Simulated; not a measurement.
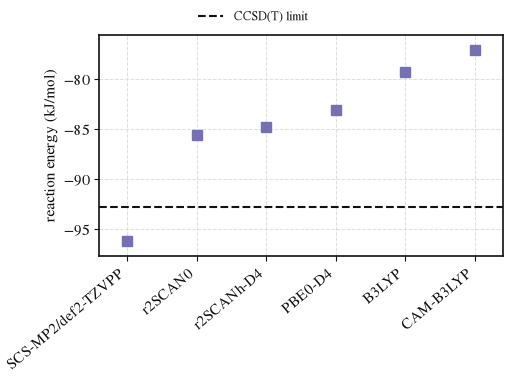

Electronic reaction energy of C₂H₈B₂ (CBBC) + H₂Te ([TeH2]) → CH₅BTe (CB[TeH]) + CH₅B (BC) (SMILES in brackets) at several levels (functionals in def2-TZVPP unless a basis is named), isolated molecules at PBE0-D4 triple-zeta geometries, minima by their frequencies, no zero-point or thermal terms. The line is frozen-core CCSD(T) at the basis limit (MP2 extrapolated from triple and quadruple zeta, plus CCSD(T) less MP2 in a smaller set). No dispersion term is added to r2SCAN0, B3LYP and CAM-B3LYP. The distance of SCS-MP2/def2-TZVPP to the limit includes basis error. Core potentials past Kr.

> Which level comes closest to the line (CCSD(T) limit), and which misses most?

Closest SCS-MP2/def2-TZVPP (−96.2 kJ/mol), against −92.7 kJ/mol; farthest CAM-B3LYP (−77.1 kJ/mol).

> What range do the values span, the line included?

From −96.2 kJ/mol (SCS-MP2/def2-TZVPP) to −77.1 kJ/mol (CAM-B3LYP).

Note: outer-core shells are correlated without core-valence functions, which makes the correlated values less sure; spin-orbit coupling is left out, and with Te it can shift these values; one conformer of each flexible molecule.
